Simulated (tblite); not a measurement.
**Run report: C$_{4}$H$_{8}$F$_{2}$OSi, geometry relaxation**

The run: geometry relaxation of C$_{4}$H$_{8}$F$_{2}$OSi. Method and program: GFN2-xTB geometry optimisation, gas phase (tblite 0.8.0).

It belongs to a series of runs on one base structure; here: H on Si replaced by OH.

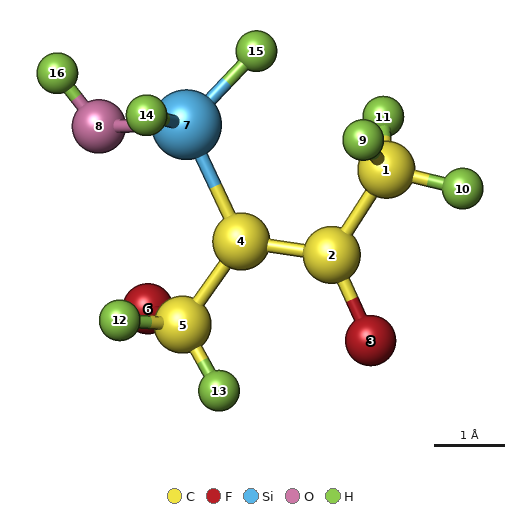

*The input geometry (ball-and-stick view, seen at a tilt; atoms are numbered from 1 in the order of the input).*

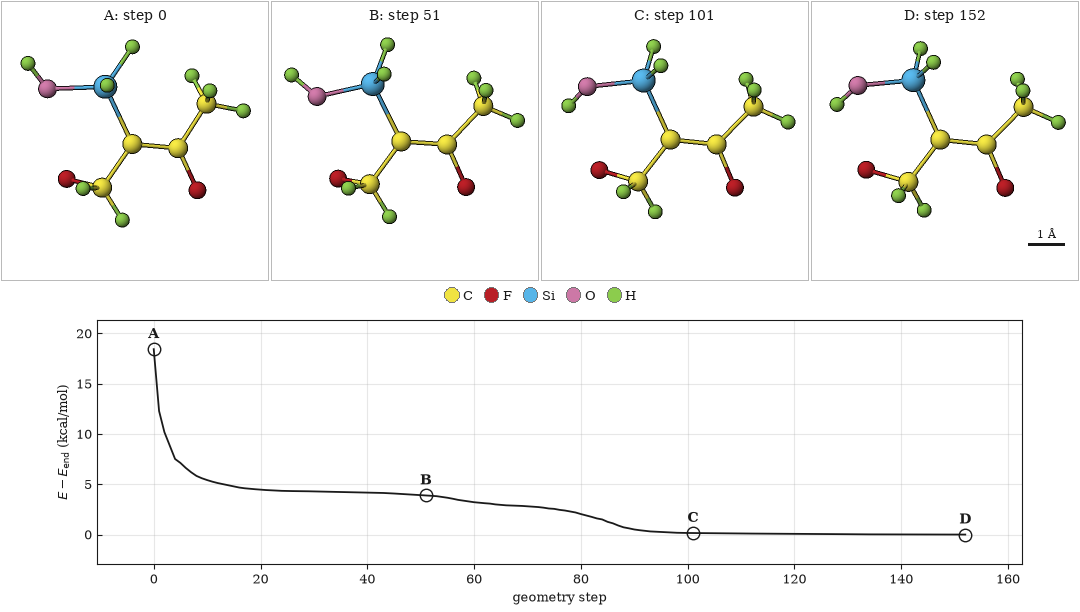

*Frames of the relaxation (ball-and-stick view, seen at a tilt) above the curves, on which the letters mark them (steps are counted from 0).*

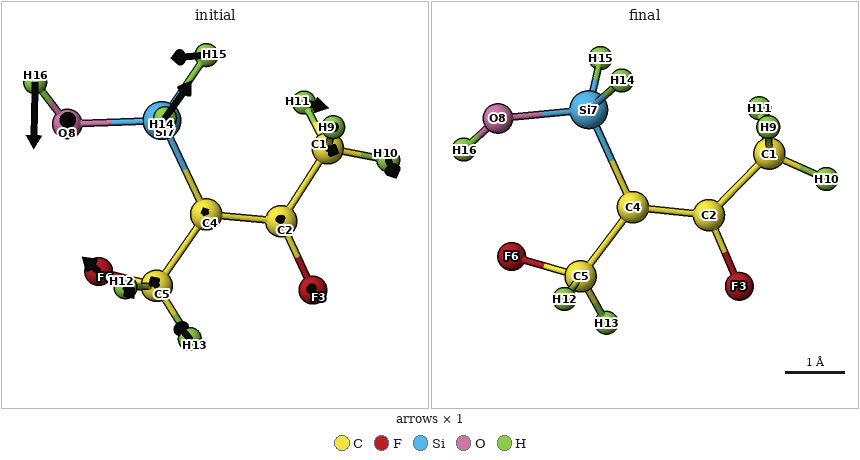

*Before (left) and after (right) the relaxation, at one scale (ball-and-stick view, seen at a tilt). The black arrows give the displacements, at true length.*

After 152 geometry steps the energy has fallen by 18.4 kcal/mol. Largest force component: 2.3 eV/Å at the start, 0.007 eV/Å at the end. The atom that moves furthest after the best rigid fit is H16 (1.16 Å). Largest moves by element: H 1.16 Å, O 0.84 Å, F 0.43 Å, C 0.28 Å, Si 0.21 Å. Among the contacts that change: Si7–O8 1.717 → 1.616 Å, C4–Si7 1.851 → 1.895 Å, C1–H10 1.130 → 1.087 Å, Si7–H14 1.493 → 1.458 Å. Among the angles that change: C1–C2–C4 115.9° → 127.4°, C1–C2–F3 122.2° → 112.7°, F6–C5–H13 115.2° → 106.5°. (Atoms are counted from 1 in the order of the input.)

The input that produced these results follows, with the program's output.

## Input
```
{"job": {"kind": "relax", "xc": "GFN2-xTB", "basis": "xTB"}, "charge": 0, "multiplicity": 1}
C     -2.089200    -0.460000     0.060000
C     -1.215100     0.741300    -0.066000
F     -1.718000     1.985000    -0.213700
C      0.100600     0.515200    -0.003400
C      1.028200     1.685400    -0.101700
F      1.817800     1.451300    -1.223500
Si     0.807900    -1.180800     0.218900
O      2.312700    -1.184700    -0.607500
H     -2.017400    -0.900600     1.083800
H     -3.164600    -0.160700    -0.114700
H     -1.868800    -1.217200    -0.715100
H      1.736700     1.596100     0.761900
H      0.512000     2.646300    -0.090100
H      1.023300    -1.338500     1.687500
H     -0.133900    -2.206600    -0.261300
H      2.860000    -1.962500    -0.426500
```

The first line tells a small driver script what to run in tblite; the rest is the geometry in Å.

Launch command:
```bash
OMP_NUM_THREADS=1 python <driver script> task.json out
```

## The program's output
```
step      E/eV     max force
  0    -759.43396    2.351
  1    -759.70054    1.301
  2    -759.79180    1.042
  3    -759.85014    0.840
  4    -759.90765    0.346
  5    -759.92462    0.388
  6    -759.94618    0.306
  7    -759.96468    0.355
  8    -759.98051    0.309
  9    -759.99055    0.245
 10    -759.99851    0.201
 11    -760.00551    0.201
 12    -760.01146    0.191
 13    -760.01621    0.197
 14    -760.02089    0.154
 15    -760.02606    0.188
 16    -760.03068    0.202
 17    -760.03384    0.140
 18    -760.03606    0.112
 19    -760.03804    0.132
 20    -760.03994    0.094
 21    -760.04150    0.093
 22    -760.04276    0.079
 23    -760.04392    0.089
 24    -760.04500    0.089
 25    -760.04568    0.061
 26    -760.04600    0.048
 27    -760.04621    0.051
 28    -760.04649    0.051
 29    -760.04690    0.066
 30    -760.04740    0.066
 31    -760.04785    0.050
 32    -760.04826    0.052
 33    -760.04875    0.060
 34    -760.04944    0.079
 35    -760.05014    0.073
 36    -760.05062    0.054
 37    -760.05093    0.047
 38    -760.05124    0.047
 39    -760.05168    0.056
 40    -760.05225    0.071
 41    -760.05284    0.067
 42    -760.05342    0.055
 43    -760.05414    0.086
 44    -760.05519    0.121
 45    -760.05650    0.126
 46    -760.05787    0.098
 47    -760.05906    0.103
 48    -760.06034    0.097
 49    -760.06166    0.090
 50    -760.06336    0.085
 51    -760.06472    0.087
 52    -760.06633    0.116
 53    -760.06802    0.149
 54    -760.07125    0.239
 55    -760.07471    0.280
 56    -760.07898    0.585
 57    -760.08390    0.224
 58    -760.08715    0.123
 59    -760.09070    0.184
 60    -760.09405    0.123
 61    -760.09624    0.154
 62    -760.09834    0.107
 63    -760.10009    0.099
 64    -760.10347    0.107
 65    -760.10565    0.099
 66    -760.10742    0.126
 67    -760.10827    0.086
 68    -760.10903    0.138
 69    -760.11008    0.090
 70    -760.11173    0.078
 71    -760.11320    0.115
 72    -760.11488    0.148
 73    -760.11751    0.217
 74    -760.12112    0.171
 75    -760.12266    0.542
 76    -760.12694    0.188
 77    -760.12974    0.152
 78    -760.13411    0.336
 79    -760.13823    0.341
 80    -760.14509    0.472
 81    -760.15103    0.351
 82    -760.15716    0.605
 83    -760.16393    0.199
 84    -760.16831    0.167
 85    -760.17859    0.314
 86    -760.18505    0.271
 87    -760.19454    0.317
 88    -760.20226    0.285
 89    -760.20664    0.240
 90    -760.21155    0.144
 91    -760.21474    0.100
 92    -760.21737    0.089
 93    -760.21999    0.100
 94    -760.22124    0.082
 95    -760.22227    0.078
 96    -760.22341    0.084
 97    -760.22473    0.086
 98    -760.22580    0.074
 99    -760.22640    0.045
100    -760.22669    0.038
101    -760.22694    0.033
102    -760.22717    0.034
103    -760.22739    0.035
104    -760.22767    0.043
105    -760.22802    0.049
106    -760.22834    0.038
107    -760.22855    0.028
108    -760.22870    0.031
109    -760.22884    0.031
110    -760.22899    0.033
111    -760.22913    0.029
112    -760.22925    0.026
113    -760.22938    0.031
114    -760.22954    0.031
115    -760.22976    0.036
116    -760.22999    0.041
117    -760.23015    0.030
118    -760.23024    0.022
119    -760.23032    0.019
120    -760.23043    0.020
121    -760.23059    0.023
122    -760.23077    0.028
123    -760.23090    0.040
124    -760.23098    0.041
125    -760.23104    0.032
126    -760.23112    0.024
127    -760.23123    0.028
128    -760.23141    0.046
129    -760.23165    0.058
130    -760.23196    0.052
131    -760.23225    0.032
132    -760.23244    0.024
133    -760.23257    0.030
134    -760.23267    0.025
135    -760.23275    0.019
136    -760.23281    0.020
137    -760.23285    0.019
138    -760.23291    0.018
139    -760.23296    0.020
140    -760.23303    0.021
141    -760.23310    0.019
142    -760.23318    0.016
143    -760.23324    0.015
144    -760.23328    0.017
145    -760.23331    0.013
146    -760.23334    0.023
147    -760.23338    0.026
148    -760.23341    0.023
149    -760.23344    0.015
150    -760.23346    0.010
151    -760.23348    0.010
152    -760.23351    0.009
```

## Trajectory as extended XYZ (Å, eV, eV/Å), 7 of the 153 frames kept, from step=0 to step=152
```
16
Properties=species:S:1:pos:R:3:forces:R:3 step=0 energy=-759.43396
C    -2.0892   -0.4600    0.0600   -2.3200   0.3740  -0.0590
C    -1.2151    0.7413   -0.0660    1.1560  -1.3580   0.1000
F    -1.7180    1.9850   -0.2137   -0.3500  -0.3910   0.0840
C     0.1006    0.5152   -0.0034   -0.7690   1.4450  -0.1450
C     1.0282    1.6854   -0.1017    1.1320  -1.2530   0.6020
F     1.8178    1.4513   -1.2235   -0.2850   0.9640   0.1810
Si    0.8079   -1.1808    0.2189    2.0530  -0.5020  -0.4930
O     2.3127   -1.1847   -0.6075   -1.6980  -0.7650   1.3820
H    -2.0174   -0.9006    1.0838   -0.0500   0.2980  -0.9270
H    -3.1646   -0.1607   -0.1147    0.9080  -0.2570   0.3220
H    -1.8688   -1.2172   -0.7151   -0.0770   0.5180   0.5790
H     1.7367    1.5961    0.7619   -0.2990   0.4390  -0.4590
H     0.5120    2.6463   -0.0901    0.3160   0.0010  -0.5070
H     1.0233   -1.3385    1.6875    0.0210  -0.0580  -0.3920
H    -0.1339   -2.2066   -0.2613    0.5390  -0.0390  -0.0290
H     2.8600   -1.9625   -0.4265   -0.2770   0.5840  -0.2360
16
Properties=species:S:1:pos:R:3:forces:R:3 step=25 energy=-760.04568
C    -2.2374   -0.4092    0.0541   -0.0020  -0.0170   0.0110
C    -1.1702    0.6272   -0.0543   -0.0320  -0.0040   0.0070
F    -1.6947    1.8783   -0.1836    0.0020   0.0250  -0.0110
C     0.1461    0.4619   -0.0103   -0.0580  -0.0170  -0.0030
C     1.0528    1.6533   -0.1135    0.0070   0.0250  -0.0120
F     1.8274    1.6012   -1.2491    0.0070  -0.0330  -0.0360
Si    0.9092   -1.2368    0.2722    0.0090  -0.0170   0.0220
O     2.3559   -1.1749   -0.4447    0.0120   0.0130   0.0060
H    -2.2039   -0.8895    1.0305    0.0010  -0.0190  -0.0270
H    -3.2101    0.0613   -0.0722    0.0170   0.0030  -0.0020
H    -2.1111   -1.1723   -0.7108   -0.0070   0.0100   0.0370
H     1.7499    1.6839    0.7300    0.0220  -0.0070   0.0300
H     0.4869    2.5885   -0.1694    0.0200   0.0290   0.0000
H     1.0575   -1.4315    1.7210   -0.0020  -0.0130  -0.0020
H     0.0913   -2.3115   -0.2898    0.0110  -0.0030  -0.0300
H     2.9428   -1.9208   -0.5215   -0.0090   0.0240   0.0100
16
Properties=species:S:1:pos:R:3:forces:R:3 step=51 energy=-760.06472
C    -2.2675   -0.3855    0.1147    0.0000  -0.0090   0.0130
C    -1.1843    0.6304   -0.0213   -0.0290   0.0250  -0.0330
F    -1.6791    1.8889   -0.1863   -0.0450   0.0340   0.0040
C     0.1270    0.4378    0.0068   -0.0280   0.0220   0.0680
C     1.0737    1.5889   -0.1781    0.0110  -0.0090  -0.0450
F     1.7499    1.4569   -1.3720    0.0360   0.0340  -0.0310
Si    0.8841   -1.2669    0.2679    0.0370   0.0110  -0.0220
O     2.4262   -1.0079   -0.1406    0.0210  -0.0240   0.0400
H    -2.1979   -0.8978    1.0715    0.0130  -0.0130   0.0040
H    -3.2344    0.1072    0.0450    0.0020   0.0100   0.0140
H    -2.1964   -1.1290   -0.6763    0.0200  -0.0060   0.0120
H     1.8368    1.5907    0.6080   -0.0260   0.0330  -0.0280
H     0.5616    2.5560   -0.2254   -0.0040  -0.0410   0.0450
H     0.8015   -1.6369    1.6888   -0.0110   0.0010  -0.0720
H     0.2318   -2.2755   -0.5692    0.0490   0.0000  -0.0040
H     3.0592   -1.6485   -0.4449   -0.0450  -0.0660   0.0350
16
Properties=species:S:1:pos:R:3:forces:R:3 step=76 energy=-760.12694
C    -2.2523   -0.3734    0.2381    0.0160   0.0110  -0.0320
C    -1.1852    0.6412    0.0106    0.0540   0.0290   0.1200
F    -1.7084    1.8908   -0.1387    0.1390   0.0360  -0.0100
C     0.1262    0.4401   -0.0331   -0.0060  -0.0160  -0.0390
C     1.0807    1.5629   -0.3085    0.0260  -0.0260  -0.0270
F     1.6772    1.3790   -1.5443   -0.0090   0.0020  -0.0220
Si    0.8535   -1.2958    0.1765   -0.0220   0.0760   0.0130
O     2.4468   -1.2552    0.4606   -0.0870  -0.0250   0.1470
H    -2.1059   -0.9223    1.1673    0.0370   0.1020  -0.0280
H    -3.2082    0.1449    0.2655   -0.0480  -0.1200   0.0140
H    -2.2483   -1.0942   -0.5748   -0.0800  -0.0530  -0.0380
H     1.9070    1.5574    0.4102   -0.0590   0.0560   0.0770
H     0.5903    2.5407   -0.3336    0.0300  -0.0150  -0.0230
H     0.3453   -1.8413    1.4279   -0.0030  -0.0760   0.0170
H     0.5511   -2.0602   -1.0300   -0.0300  -0.0860  -0.0180
H     3.1225   -1.3055   -0.2052    0.0430   0.1050  -0.1500
16
Properties=species:S:1:pos:R:3:forces:R:3 step=101 energy=-760.22694
C    -2.2586   -0.3569    0.2084    0.0010   0.0060  -0.0040
C    -1.1610    0.6303    0.0112    0.0020   0.0140  -0.0130
F    -1.6207    1.9050   -0.1430   -0.0170   0.0020   0.0000
C     0.1413    0.3863   -0.0283    0.0120  -0.0030  -0.0030
C     1.1149    1.5023   -0.2646    0.0120  -0.0030  -0.0010
F     2.0179    1.1586   -1.2570    0.0060  -0.0160   0.0140
Si    0.8318   -1.3603    0.2206    0.0060   0.0080  -0.0160
O     2.4477   -1.3226    0.1762   -0.0110   0.0060   0.0040
H    -2.1413   -0.8887    1.1496    0.0130   0.0130   0.0050
H    -3.2141    0.1607    0.2044   -0.0190   0.0040   0.0190
H    -2.2496   -1.0888   -0.5959   -0.0120  -0.0310  -0.0020
H     1.7175    1.6967    0.6299   -0.0130   0.0090   0.0210
H     0.6268    2.4226   -0.5953   -0.0020   0.0110  -0.0030
H     0.5536   -1.8321    1.5726   -0.0020   0.0080  -0.0130
H     0.2835   -2.2200   -0.8306   -0.0040  -0.0120  -0.0030
H     2.9026   -0.7842   -0.4696    0.0280  -0.0150  -0.0070
16
Properties=species:S:1:pos:R:3:forces:R:3 step=127 energy=-760.23123
C    -2.2556   -0.3576    0.2288   -0.0080  -0.0050   0.0020
C    -1.1650    0.6289   -0.0073    0.0000   0.0090   0.0140
F    -1.6321    1.9011   -0.1635   -0.0020   0.0130   0.0020
C     0.1381    0.3901   -0.0516    0.0040  -0.0130  -0.0010
C     1.1092    1.5120   -0.2642    0.0050  -0.0110   0.0020
F     2.0773    1.1568   -1.1867   -0.0010   0.0050  -0.0100
Si    0.8297   -1.3574    0.1861    0.0230  -0.0030   0.0130
O     2.4462   -1.3309    0.1870   -0.0210  -0.0080  -0.0160
H    -2.1069   -0.8704    1.1762   -0.0040  -0.0020   0.0150
H    -3.2122    0.1581    0.2470   -0.0100   0.0040   0.0060
H    -2.2730   -1.1081   -0.5579    0.0110  -0.0060  -0.0240
H     1.6499    1.7366    0.6632   -0.0140   0.0180  -0.0050
H     0.6289    2.4166   -0.6471    0.0090   0.0080  -0.0070
H     0.5279   -1.8376    1.5301   -0.0080  -0.0080  -0.0150
H     0.2992   -2.2030   -0.8870    0.0040   0.0010   0.0120
H     2.9310   -0.8262   -0.4644    0.0110  -0.0010   0.0110
16
Properties=species:S:1:pos:R:3:forces:R:3 step=152 energy=-760.23351
C    -2.2494   -0.3545    0.2648   -0.0050  -0.0030   0.0010
C    -1.1601    0.6318    0.0206   -0.0040   0.0010  -0.0060
F    -1.6248    1.9085   -0.1105    0.0010   0.0060   0.0010
C     0.1405    0.3899   -0.0648    0.0020   0.0000   0.0040
C     1.1002    1.5179   -0.2983    0.0070   0.0040  -0.0030
F     2.1246    1.1312   -1.1427   -0.0030   0.0000   0.0050
Si    0.8260   -1.3643    0.1438    0.0040  -0.0040  -0.0050
O     2.4392   -1.3525    0.2356   -0.0030   0.0050  -0.0040
H    -2.0923   -0.8739    1.2073    0.0010   0.0000   0.0070
H    -3.2054    0.1622    0.2977   -0.0020   0.0040   0.0000
H    -2.2749   -1.0988   -0.5281    0.0040  -0.0040  -0.0040
H     1.5811    1.8218    0.6395    0.0010   0.0010  -0.0040
H     0.6228    2.3840   -0.7662   -0.0030  -0.0020   0.0030
H     0.4471   -1.9032    1.4444   -0.0010  -0.0010   0.0000
H     0.3501   -2.1620   -0.9896    0.0020  -0.0040   0.0010
H     2.9677   -0.8291   -0.3650   -0.0010  -0.0030   0.0030
```

## Summary

- outcome: converged
- total energy: −760.2335 eV
- hardware: 1 CPU thread, shared host
- wall time: 1.1 s
- peak memory: 0.18 GiB

Hardware used: one thread of Arm Neoverse V1. The machine was shared with other jobs.
